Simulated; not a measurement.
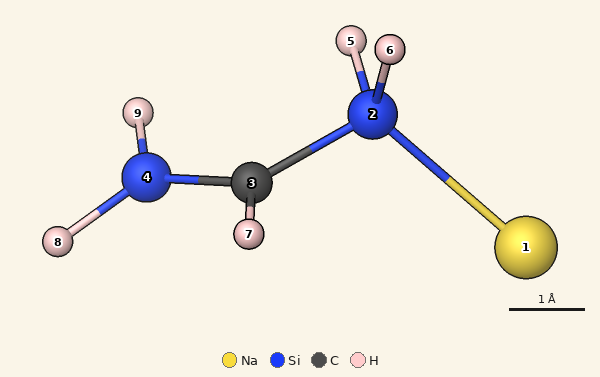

Fig. 1: The structure as given in the input (ball-and-stick view, seen at a tilt; atoms are numbered from 1 in the order of the input). Sticks mark near contacts. Bond lengths as drawn: C–H 1.09 Å, C–Si 1.70 to 1.87 Å, H–Si 1.47 to 1.50 Å and Na–Si 2.78 Å.

Nudged elastic band, with input and output: CH5NaSi2

- system: CH5NaSi2, SMILES [Na][SiH2]C=[SiH2]
- method: RKS BHLYP-D4/def2-SVP

It belongs to a series of runs on one base structure; here: band between the two ends. Figures and captions count atoms from 1; the log counts them from 0 in places.

## The input
```yaml
crystal:
  periodic: [false, false, false]
  atoms:
    - { symbol: Na, position_ang: [-1.597318, 1.327535, -2.910852] }
    - { symbol: Si, position_ang: [0.054605, 1.250244, -0.678122] }
    - { symbol: C, position_ang: [0.442189, -0.518831, -0.194575] }
    - { symbol: Si, position_ang: [-0.052996, -1.330527, 1.21964] }
    - { symbol: H, position_ang: [-0.564656, 1.866458, 0.542181] }
    - { symbol: H, position_ang: [1.366234, 1.967398, -0.81422] }
    - { symbol: H, position_ang: [1.011666, -1.110911, -0.911431] }
    - { symbol: H, position_ang: [0.17888, -2.768978, 1.462953] }
    - { symbol: H, position_ang: [-0.838604, -0.682399, 2.284427] }
basis:
  gaussian: { orbitals: def2-SVP }
hamiltonian:
  xc: { name: BHLYP }
  dispersion: d4
neb:
  order_check: false
  images: 7
  f_tol: 0.05
  max_iterations: 60
  final_atoms:
    - { symbol: Na, position_ang: [-1.59921783, 1.32823421, -2.91120276] }
    - { symbol: Si, position_ang: [0.05308294, 1.24912662, -0.67740472] }
    - { symbol: C, position_ang: [0.4416084, -0.51988837, -0.19574655] }
    - { symbol: Si, position_ang: [-0.05335514, -1.33028583, 1.21949305] }
    - { symbol: H, position_ang: [-0.56292457, 1.8656079, 0.54418994] }
    - { symbol: H, position_ang: [1.36563576, 1.96401188, -0.81644419] }
    - { symbol: H, position_ang: [1.0182447, -1.10873356, -0.90978119] }
    - { symbol: H, position_ang: [-0.84009008, -0.67959733, 2.28171892] }
    - { symbol: H, position_ang: [0.17701582, -2.76848651, 1.4651785] }
  initial_path:
    images:
      - { positions_ang: [[-1.597318, 1.327535, -2.910852], [0.054605, 1.250244, -0.678122], [0.442189, -0.518831, -0.194575], [-0.052996, -1.330527, 1.21964], [-0.564656, 1.866458, 0.542181], [1.366234, 1.967398, -0.81422], [1.011666, -1.110911, -0.911431], [0.17888, -2.768978, 1.462953], [-0.838604, -0.682399, 2.284427]] }
      - { positions_ang: [[-1.59754121, 1.37665625, -2.88120653], [0.07361586, 1.26590238, -0.67657394], [0.38166623, -0.52206439, -0.21906369], [-0.06810126, -1.33002273, 1.22437711], [-0.46148436, 1.89116024, 0.56558299], [1.41189235, 1.90704012, -0.83467864], [0.8934705, -1.12180255, -0.96302255], [0.34942993, -2.485521, 1.66961144], [-0.98294805, -0.98135932, 2.11497482]] }
      - { positions_ang: [[-1.59776441, 1.4257775, -2.85156106], [0.09262672, 1.28156077, -0.67502588], [0.32114346, -0.52529778, -0.24355239], [-0.08320652, -1.32951846, 1.22911422], [-0.35831272, 1.91586248, 0.58898498], [1.4575507, 1.84668223, -0.85513728], [0.77527501, -1.1326941, -1.0146141], [0.51997987, -2.202064, 1.87626987], [-1.1272921, -1.28031965, 1.94552264]] }
      - { positions_ang: [[-1.59798762, 1.47489875, -2.82191559], [0.11163758, 1.29721915, -0.67347782], [0.2606207, -0.52853117, -0.26804108], [-0.09831177, -1.32901419, 1.23385133], [-0.25514108, 1.94056472, 0.61238696], [1.50320905, 1.78632435, -0.87559592], [0.65707951, -1.14358564, -1.06620565], [0.6905298, -1.91860699, 2.08292831], [-1.27163615, -1.57927997, 1.77607046]] }
      - { positions_ang: [[-1.59821082, 1.52402, -2.79227012], [0.13064843, 1.31287753, -0.67192976], [0.20009793, -0.53176456, -0.29252978], [-0.11341703, -1.32850992, 1.23858844], [-0.15196945, 1.96526696, 0.63578895], [1.5488674, 1.72596646, -0.89605456], [0.53888401, -1.15447719, -1.11779719], [0.86107973, -1.63514999, 2.28958674], [-1.4159802, -1.87824029, 1.60661828]] }
      - { positions_ang: [[-1.59846258, 1.47507355, -2.82200328], [0.11125706, 1.2969398, -0.6732985], [0.26047555, -0.52879551, -0.26833397], [-0.09840156, -1.3289539, 1.23381459], [-0.25470823, 1.94035219, 0.6128892], [1.50305949, 1.78547782, -0.87615196], [0.65872418, -1.14304128, -1.06579319], [0.43578728, -1.39626183, 2.28761979], [-1.0177312, -2.10080185, 1.57125833]] }
      - { positions_ang: [[-1.59871433, 1.4261271, -2.85173644], [0.09186569, 1.28100207, -0.67466724], [0.32085316, -0.52582647, -0.24413816], [-0.08338609, -1.32939787, 1.22904074], [-0.35744701, 1.91543743, 0.58998945], [1.45725158, 1.84498917, -0.85624937], [0.77856436, -1.13160538, -1.01378919], [0.01049483, -1.15737366, 2.28565283], [-0.61948219, -2.3233634, 1.53589839]] }
      - { positions_ang: [[-1.59896608, 1.37718065, -2.8814696], [0.07247432, 1.26506434, -0.67603598], [0.38123078, -0.52285742, -0.21994236], [-0.06837062, -1.32984185, 1.2242669], [-0.46018579, 1.89052266, 0.56708969], [1.41144367, 1.90450053, -0.83634678], [0.89840453, -1.12016947, -0.96178519], [-0.41479763, -0.91848549, 2.28368588], [-0.22123319, -2.54592495, 1.50053844]] }
      - { positions_ang: [[-1.59921783, 1.32823421, -2.91120276], [0.05308294, 1.24912662, -0.67740472], [0.4416084, -0.51988837, -0.19574655], [-0.05335514, -1.33028583, 1.21949305], [-0.56292457, 1.8656079, 0.54418994], [1.36563576, 1.96401188, -0.81644419], [1.0182447, -1.10873356, -0.90978119], [-0.84009008, -0.67959733, 2.28171892], [0.17701582, -2.76848651, 1.4651785]] }
```

Machine: 2 threads of Intel Xeon (Granite Rapids), 16 GiB of memory available, shared host.

Run as:
```bash
dft run input.yaml --threads 2 --pin off --max-ram 3072MiB --backend cpu --events-out ev --progress --plain --runs-dir out
```

## Output
```
Engine: dft, x86_64-unknown-linux-gnu
Functional definition: BHLYP
  parameter a = 0.5
  exchange = (1 - a)*b88_x + a*exact_x
  correlation = lyp_c
931 factors; integrals over basis functions are off by at most 3.7e-4 eV
mean field evaluation 1: about -21273.3476 eV, gradient 4.5e1 eV
mean field evaluation 2: about -21265.1100 eV, gradient 6.5e1 eV
mean field evaluation 4: about -21279.5540 eV, gradient 1.4e0 eV
mean field evaluation 8: about -21279.5728 eV, gradient 4.4e-2 eV
mean field evaluation 16: about -21279.5728 eV, gradient 1.6e-5 eV
mean field -21279.57283839 eV, -782.0098779984 hartree, gradient 1.6e-5 eV, S^2 0.000000; 0 other end points of the search recorded, 0 dependent functions left out
the calculation of the forces begins
reference -21279.57304060 eV, -782.0098854292 hartree; 25, 25 occupied and 65, 65 virtual orbitals, 931 factors
931 factors; integrals over basis functions are off by at most 5.6e-4 eV
mean field evaluation 32: about -21279.5727 eV, gradient 1.6e-5 eV
mean field -21279.57273765 eV, -782.0098742961 hartree, gradient 1.6e-5 eV, S^2 0.000000; 0 other end points of the search recorded, 0 dependent functions left out
[... from here on the field's lines of each further geometry are left out, up to the last ...]
NEB iter   1: max|band force component| = 2.064e1 eV/Å  barrier→ = 5.7096 eV  barrier← = 5.7096 eV  Δτ_max = 0.1967 Å  (279 SCF iters)
NEB iter   2: max|band force component| = 6.271e0 eV/Å  barrier→ = 1.8863 eV  barrier← = 1.8862 eV  Δτ_max = 0.1986 Å  (223 SCF iters)
NEB iter   3: max|band force component| = 2.552e0 eV/Å  barrier→ = 1.5880 eV  barrier← = 1.5880 eV  Δτ_max = 0.1980 Å  (214 SCF iters)
NEB iter   4: max|band force component| = 8.781e-1 eV/Å  barrier→ = 1.4526 eV  barrier← = 1.4525 eV  Δτ_max = 0.1046 Å  (214 SCF iters)
NEB iter   5: max|band force component| = 6.834e-1 eV/Å  barrier→ = 1.4375 eV  barrier← = 1.4375 eV  CI = image 4  Δτ_max = 0.1936 Å  (216 SCF iters)
NEB iter   6: max|band force component| = 5.975e-1 eV/Å  barrier→ = 1.5703 eV  barrier← = 1.5703 eV  CI = image 4  Δτ_max = 0.1007 Å  (214 SCF iters)
NEB iter   7: max|band force component| = 6.464e-1 eV/Å  barrier→ = 1.5045 eV  barrier← = 1.5045 eV  CI = image 4  Δτ_max = 0.1004 Å  (215 SCF iters)
NEB iter   8: max|band force component| = 7.266e-1 eV/Å  barrier→ = 1.4227 eV  barrier← = 1.4226 eV  CI = image 4  Δτ_max = 0.2000 Å  (213 SCF iters)
NEB iter   9: max|band force component| = 8.158e-1 eV/Å  barrier→ = 1.2353 eV  barrier← = 1.2353 eV  CI = image 4  Δτ_max = 0.2000 Å  (225 SCF iters)
NEB iter  10: max|band force component| = 7.895e-1 eV/Å  barrier→ = 1.1125 eV  barrier← = 1.1125 eV  CI = image 3  Δτ_max = 0.2000 Å  (220 SCF iters)
NEB iter  11: max|band force component| = 8.477e-1 eV/Å  barrier→ = 0.9877 eV  barrier← = 0.9876 eV  CI = image 3  Δτ_max = 0.2000 Å  (218 SCF iters)
NEB iter  12: max|band force component| = 5.713e-1 eV/Å  barrier→ = 0.8676 eV  barrier← = 0.8676 eV  CI = image 3  Δτ_max = 0.2000 Å  (217 SCF iters)
NEB iter  13: max|band force component| = 1.123e0 eV/Å  barrier→ = 0.8529 eV  barrier← = 0.8528 eV  CI = image 5  Δτ_max = 0.1006 Å  (219 SCF iters)
NEB iter  14: max|band force component| = 5.281e-1 eV/Å  barrier→ = 0.8358 eV  barrier← = 0.8358 eV  CI = image 5  Δτ_max = 0.2000 Å  (213 SCF iters)
NEB iter  15: max|band force component| = 3.392e-1 eV/Å  barrier→ = 0.8332 eV  barrier← = 0.8332 eV  CI = image 5  Δτ_max = 0.1431 Å  (221 SCF iters)
NEB iter  16: max|band force component| = 2.125e-1 eV/Å  barrier→ = 0.8224 eV  barrier← = 0.8224 eV  CI = image 5  Δτ_max = 0.0852 Å  (218 SCF iters)
NEB iter  17: max|band force component| = 1.379e-1 eV/Å  barrier→ = 0.8186 eV  barrier← = 0.8186 eV  CI = image 5  Δτ_max = 0.0929 Å  (215 SCF iters)
NEB iter  18: max|band force component| = 7.499e-2 eV/Å  barrier→ = 0.8180 eV  barrier← = 0.8180 eV  CI = image 5  Δτ_max = 0.0528 Å  (198 SCF iters)
NEB iter  19: max|band force component| = 8.790e-2 eV/Å  barrier→ = 0.8177 eV  barrier← = 0.8177 eV  CI = image 5  Δτ_max = 0.0264 Å  (207 SCF iters)
NEB iter  20: max|band force component| = 8.757e-2 eV/Å  barrier→ = 0.8175 eV  barrier← = 0.8174 eV  CI = image 5  Δτ_max = 0.0132 Å  (194 SCF iters)
NEB iter  21: max|band force component| = 5.514e-2 eV/Å  barrier→ = 0.8174 eV  barrier← = 0.8173 eV  CI = image 5  Δτ_max = 0.0132 Å  (176 SCF iters)
the calculation of the forces begins
reference -21279.46048846 eV, -782.0057492144 hartree; 25, 25 occupied and 65, 65 virtual orbitals, 931 factors
931 factors; integrals over basis functions are off by at most 6.3e-4 eV
mean field -21278.74132222 eV, -781.9793203426 hartree, gradient 1.5e-5 eV, S^2 0.000000; 1 other end points of the search recorded, 0 dependent functions left out
the calculation of the forces begins
reference -21278.74151815 eV, -781.9793275430 hartree; 25, 25 occupied and 65, 65 virtual orbitals, 931 factors
NEB iter  22: max|band force component| = 2.750e-2 eV/Å  barrier→ = 0.8174 eV  barrier← = 0.8173 eV  CI = image 5  Δτ_max = 0.0000 Å  (373 SCF iters)
```

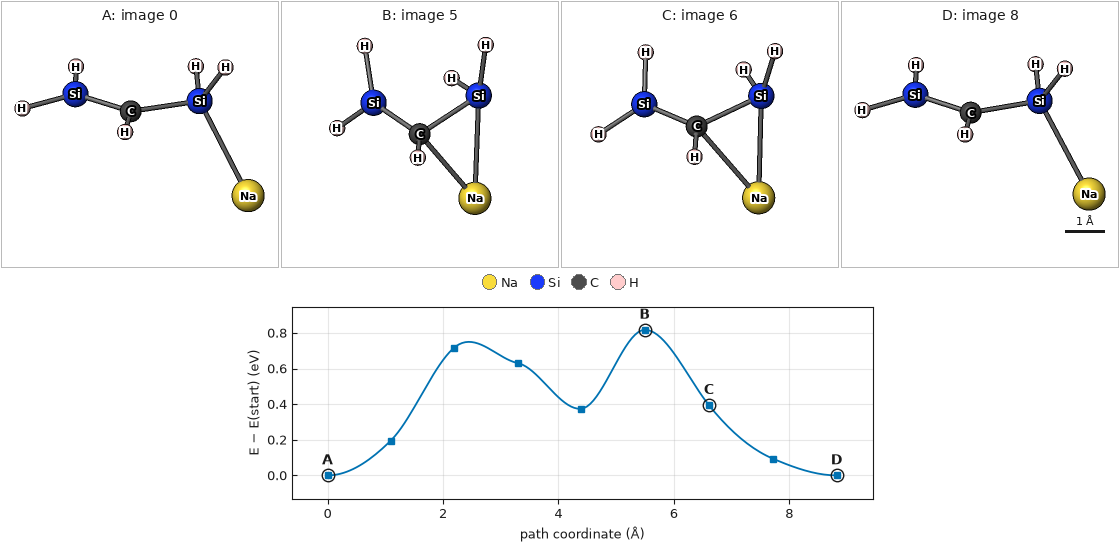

Fig. 2: Images of the last band (counted from 0; ball-and-stick, seen at a tilt) above the energy along the path; the line is a cubic interpolation that uses the forces. The highest image is number 5, 0.817 eV above the start and 0.817 eV above the end (the climbing image); start and end have the same energy. The path is 8.82 Å long. The band converged in 22 iterations.

```
Total energy: -21279.07618025 eV, -781.9916261482 hartree
Atom 0 at    -1.681266     0.520092    -2.031386 Å, force    -0.000146    -0.000046    -0.000265 eV/Å
Atom 1 at     0.425304     1.326332    -0.527613 Å, force     0.000274     0.002255     0.000490 eV/Å
Atom 2 at     0.178812    -0.547717    -0.778957 Å, force     0.000221     0.000362     0.000771 eV/Å
Atom 3 at    -0.160792    -0.950361     0.862655 Å, force    -0.000054    -0.000398    -0.001791 eV/Å
Atom 4 at    -0.376060     1.341901     0.797510 Å, force    -0.000381    -0.000128     0.000524 eV/Å
Atom 5 at     1.822020     1.681103    -0.078882 Å, force     0.000203    -0.000435    -0.000249 eV/Å
Atom 6 at     0.512873    -1.117061    -1.639604 Å, force    -0.000158    -0.001659     0.000243 eV/Å
Atom 7 at     0.658559    -0.600310     2.043762 Å, force    -0.000153     0.000242    -0.000172 eV/Å
Atom 8 at    -1.379450    -1.653991     1.352517 Å, force     0.000194    -0.000193     0.000449 eV/Å
Dipole moment:    -1.133683    -0.278819    -0.862037 e Å
this run last wrote the band of iteration 22 to [file]
```

## The last band as extended XYZ (Å, eV, eV/Å)
```
9
Properties=species:S:1:pos:R:3:forces:R:3 image=0 energy=-21279.89335
Na   -1.5973    1.3275   -2.9109    0.0004  -0.0004  -0.0010
Si    0.0546    1.2502   -0.6781    0.0007  -0.0004   0.0081
C     0.4422   -0.5188   -0.1946   -0.0032   0.0057   0.0024
Si   -0.0530   -1.3305    1.2196   -0.0013  -0.0021   0.0025
H    -0.5647    1.8665    0.5422    0.0015   0.0002  -0.0018
H     1.3662    1.9674   -0.8142   -0.0025  -0.0024  -0.0027
H     1.0117   -1.1109   -0.9114    0.0045  -0.0013  -0.0061
H     0.1789   -2.7690    1.4630   -0.0002   0.0004   0.0005
H    -0.8386   -0.6824    2.2844    0.0000   0.0003  -0.0019
9
Properties=species:S:1:pos:R:3:forces:R:3 image=1 energy=-21279.69748
Na   -1.5271    0.6237   -2.5406   -0.0256   0.0330  -0.0676
Si    0.1556    1.4438   -0.6324   -0.0471  -0.0176  -0.0149
C     0.3165   -0.4422   -0.4047    0.1243   0.0315   0.1113
Si   -0.1197   -1.2251    1.0435    0.0059  -0.0501   0.0495
H    -0.5249    1.8396    0.6499    0.0052   0.0430  -0.0050
H     1.5575    1.9316   -0.4158   -0.0341   0.1235  -0.1584
H     0.8459   -1.0146   -1.1685    0.0781   0.0165   0.0752
H     0.1856   -2.6269    1.3811   -0.1683  -0.1665  -0.0629
H    -0.8894   -0.5300    2.0875    0.0617  -0.0133   0.0727
9
Properties=species:S:1:pos:R:3:forces:R:3 image=2 energy=-21279.17619
Na   -1.4419    0.5145   -2.3793    0.0165  -0.0060  -0.0181
Si    0.2502    1.4920   -0.5961   -0.0597   0.0426  -0.0461
C     0.0060   -0.5131   -0.6887    0.0653   0.0295   0.0601
Si   -0.1230   -1.0904    0.9098    0.0203  -0.0431   0.0298
H    -0.5757    1.7222    0.6554   -0.0068   0.0473  -0.0142
H     1.6196    1.6177    0.0290   -0.0278   0.0789  -0.0572
H     0.6652   -1.0589   -1.3678    0.0300  -0.0003   0.0292
H     0.6663   -2.1684    1.5549   -0.1005  -0.1863  -0.0251
H    -1.0667   -0.5157    1.8828    0.0626   0.0374   0.0416
9
Properties=species:S:1:pos:R:3:forces:R:3 image=3 energy=-21279.26289
Na   -1.5570    0.5385   -2.3593   -0.0153   0.0042  -0.0002
Si    0.3857    1.2935   -0.4431    0.0156  -0.0098   0.0172
C    -0.1882   -0.5928   -0.8909    0.0095  -0.0242  -0.0030
Si   -0.1227   -0.8743    0.8301   -0.0045   0.0292  -0.0090
H    -0.5546    1.5684    0.7190   -0.0044  -0.0098  -0.0001
H     1.6983    1.3030    0.3041    0.0135  -0.0401   0.0261
H     0.6066   -1.0714   -1.4706   -0.0240   0.0025  -0.0201
H     1.0171   -1.4449    1.5867    0.0295   0.0656   0.0048
H    -1.2852   -0.7201    1.7239   -0.0199  -0.0174  -0.0156
9
Properties=species:S:1:pos:R:3:forces:R:3 image=4 energy=-21279.51907
Na   -1.8067    0.4665   -2.1237    0.0026  -0.0053  -0.0087
Si    0.4238    1.3701   -0.5579   -0.0082   0.0052   0.0113
C    -0.0368   -0.4634   -0.9430   -0.0188   0.0004  -0.0178
Si   -0.2045   -0.6358    0.8211    0.0050   0.0069   0.0019
H    -0.2350    0.9944    1.0364   -0.0026   0.0060  -0.0025
H     1.8269    1.3824    0.0402   -0.0073  -0.0075   0.0076
H     0.6401   -1.1133   -1.4976    0.0143  -0.0038   0.0114
H     0.8884   -1.0458    1.7386    0.0088  -0.0184  -0.0110
H    -1.4962   -0.9550    1.4860    0.0064   0.0166   0.0077
9
Properties=species:S:1:pos:R:3:forces:R:3 image=5 energy=-21279.07598
Na   -1.6813    0.5201   -2.0314   -0.0001   0.0000  -0.0003
Si    0.4253    1.3263   -0.5276    0.0003   0.0023   0.0005
C     0.1788   -0.5477   -0.7790    0.0002   0.0004   0.0008
Si   -0.1608   -0.9504    0.8627   -0.0001  -0.0004  -0.0018
H    -0.3761    1.3419    0.7975   -0.0004  -0.0001   0.0005
H     1.8220    1.6811   -0.0789    0.0002  -0.0004  -0.0002
H     0.5129   -1.1171   -1.6396   -0.0002  -0.0017   0.0002
H     0.6586   -0.6003    2.0438   -0.0002   0.0002  -0.0002
H    -1.3795   -1.6540    1.3525    0.0002  -0.0002   0.0004
9
Properties=species:S:1:pos:R:3:forces:R:3 image=6 energy=-21279.49859
Na   -1.6026    0.4723   -2.1537   -0.0037   0.0660  -0.0043
Si    0.3529    1.4204   -0.5701    0.0175   0.0241  -0.0185
C     0.3272   -0.4887   -0.5596    0.0155   0.0185   0.0779
Si   -0.1315   -1.1634    0.9485   -0.0085  -0.0841   0.0320
H    -0.3437    1.6700    0.7439    0.0913   0.1471  -0.0015
H     1.7383    1.9373   -0.3300    0.0451   0.0255  -0.1342
H     0.5361   -1.0731   -1.4565   -0.0811  -0.0017   0.0510
H     0.0818   -0.4085    2.1917   -0.2013   0.0368   0.0398
H    -0.9583   -2.3663    1.1859    0.1251  -0.2323  -0.0421
9
Properties=species:S:1:pos:R:3:forces:R:3 image=7 energy=-21279.79922
Na   -1.6219    0.7049   -2.4720   -0.0209   0.0603  -0.0280
Si    0.2211    1.4044   -0.6041   -0.0046  -0.0050  -0.0044
C     0.4039   -0.4579   -0.3381   -0.0015  -0.0023   0.0263
Si   -0.1150   -1.2636    1.0769   -0.0042  -0.0141   0.0169
H    -0.3556    1.8803    0.6979    0.0291   0.0344   0.0024
H     1.5812    2.0305   -0.6501    0.0033  -0.0094  -0.0578
H     0.7800   -1.0619   -1.1653    0.0046  -0.0030   0.0311
H    -0.5600   -0.5164    2.2641   -0.0725  -0.0208   0.0090
H    -0.3336   -2.7203    1.1908    0.0667  -0.0402   0.0044
9
Properties=species:S:1:pos:R:3:forces:R:3 image=8 energy=-21279.89330
Na   -1.5992    1.3282   -2.9112    0.0019  -0.0005   0.0020
Si    0.0531    1.2491   -0.6774    0.0044   0.0024  -0.0023
C     0.4416   -0.5199   -0.1957    0.0118   0.0005   0.0145
Si   -0.0534   -1.3303    1.2195   -0.0006   0.0003  -0.0050
H    -0.5629    1.8656    0.5442   -0.0006   0.0004  -0.0010
H     1.3656    1.9640   -0.8164   -0.0035   0.0014  -0.0022
H     1.0182   -1.1087   -0.9098   -0.0114  -0.0022  -0.0069
H    -0.8401   -0.6796    2.2817   -0.0049  -0.0019  -0.0007
H     0.1770   -2.7685    1.4652    0.0030  -0.0004   0.0016
```

## Key numbers

```tsv
quantity	value
outcome	converged
barrier, forward	0.817 eV
barrier, backward	0.817 eV
wall time	5 min (CPU time 9.4 min)
peak memory	0.21 GiB
```

The order of the saddle point was not checked.
